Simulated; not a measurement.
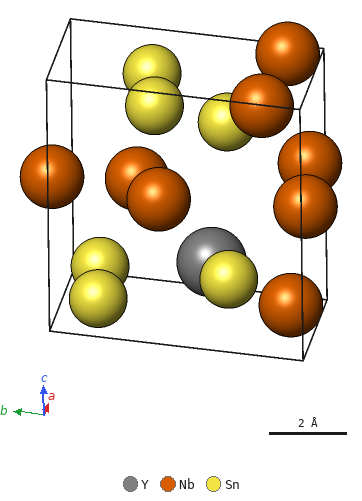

Starting frame of a dynamics run of an amorphous cell of composition YNb6Sn6 (13 atoms in the cell). A spheres-only model of the simulation cell, seen from a free direction.

Level of theory: DFT, PAW plane waves, PBE.

Input file:
```yaml
crystal:
  lattice:
    - [6.168363, -0.966465, -0.902515]
    - [0.301882, 6.644433, -0.298202]
    - [0.344664, 1.231983, 6.925245]
  atoms:
    - { symbol: "Y", position: [0.601219, 0.414867, 0.197911] }
    - { symbol: Nb, position: [0.674402, 0.028862, 0.619871] }
    - { symbol: Nb, position: [0.849001, 0.729964, 0.432477] }
    - { symbol: Nb, position: [0.207943, 0.003041, 0.56346] }
    - { symbol: Nb, position: [0.832909, 0.127005, 0.004479] }
    - { symbol: Nb, position: [0.296198, 0.59164, 0.501034] }
    - { symbol: Nb, position: [0.284012, 0.178422, 0.925258] }
    - { symbol: Sn, position: [0.235112, 0.597151, 0.887262] }
    - { symbol: Sn, position: [0.943701, 0.380405, 0.6765] }
    - { symbol: Sn, position: [0.806974, 0.661115, 0.869523] }
    - { symbol: Sn, position: [0.098761, 0.816041, 0.127251] }
    - { symbol: Sn, position: [0.51848, 0.848214, 0.1505] }
    - { symbol: Sn, position: [0.147803, 0.30406, 0.252717] }
kpoints:
  mp_grid: { grid: [3, 2, 2] }
magnetization:
  spin_polarized: false
scf:
  occupations: { method: cold, width: 0.15 }
hamiltonian:
  pseudopotentials: { kind: paw }
  xc: pbe
basis:
  ecutwfc: 420
  ecutrho_ratio: 9
md:
  timestep: 1.0
  n_steps: 60
  ensemble: nvt_langevin
  temperature: 1200.0
  initial_velocities: maxwell_boltzmann
  seed: 399761
```

Run as
```bash
dft run input.yaml --threads 2 --pin off --max-ram 2560MiB --backend cpu --events-out ev --progress --plain --runs-dir out
```

Predict how the run goes.

Over the second half the temperature averages 2960 K (spread ±338 K). That is above the set 1200 K, because the structure releases potential energy faster than the thermostat removes it. The potential energy still changes at the end, so equilibrium isn't shown. The potential energy in the second half lies on average 249 meV per atom below the first frame. In the second half of the run the atoms are, in the root-mean-square, this far from where they began (common drift taken out): Y 0.32 Å, Nb 0.31 Å, Sn 0.24 Å. The run lasts only 60 fs, too short to tell vibration from diffusion.

Along the run (each row but the first and the last is the mean over the interval that it begins):

| time (fs) | potential energy (meV/atom) | T (K) |
| --- | --- | --- |
| 0.0 | 0.0 | 1108 |
| 10.0 | -34.0 | 1376 |
| 20.0 | -98.5 | 2004 |
| 30.0 | -179.0 | 2553 |
| 40.0 | -254.3 | 2985 |
| 50.0 | -307.1 | 3330 |
| 60.0 | -322.2 | 3087 |

The paths of the atoms, magnified 2 times:

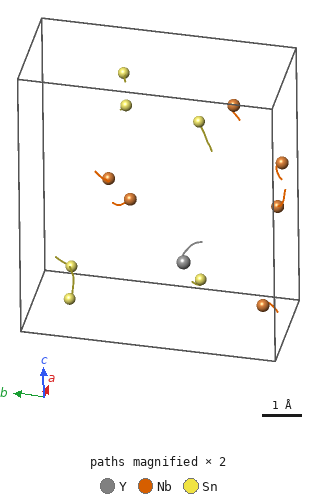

Limits of the set-up: the k-point mesh may be coarse for a cell with partly filled bands; the periodic images lie only 6.3 Å apart, so the values are limited by the cell's size.

The run took about 30 core-minutes on a shared host.
